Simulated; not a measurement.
# Breaking a chain at one bond: linear S chain

Runs of a linear S chain, by LDA; each point is a run of its own. Both spins are treated alike. The vertical scale is logarithmic.

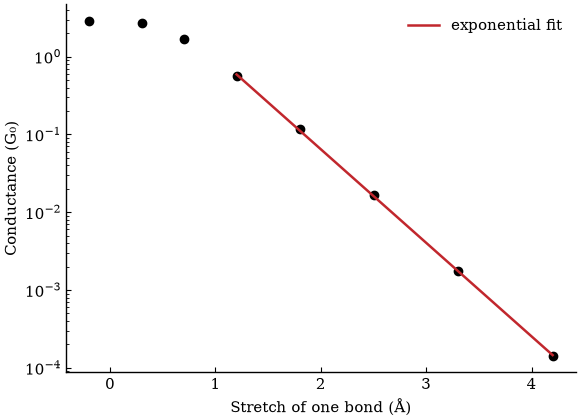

With the bond near its usual length the chain conducts 2.88 G₀; stretched by 4.2 Å it has 0.00014 G₀ left. Beyond 0.9 Å of stretch the conductance falls by a factor e for every 0.36 Å, which is a decay of β = 2.77 per Å.

```
Stretch of one bond (Å)  Conductance (G₀)
                   −0.2              2.88
                    0.3              2.71
                    0.7              1.67
                    1.2             0.566
                    1.8             0.116
                    2.5            0.0166
                    3.3           0.00176
                    4.2          0.000143
```

Values given without a source come from calculations.

Measured cost of this study's runs, whether or not they are used above (SCF, transmission and DOS, LDA, S, 15 atoms, k-mesh 1×1×4, cutoff 420 eV): 8 runs, 13 to 16 s each, on 4 threads of Intel Xeon 6975P-C (Granite Rapids), shared host.
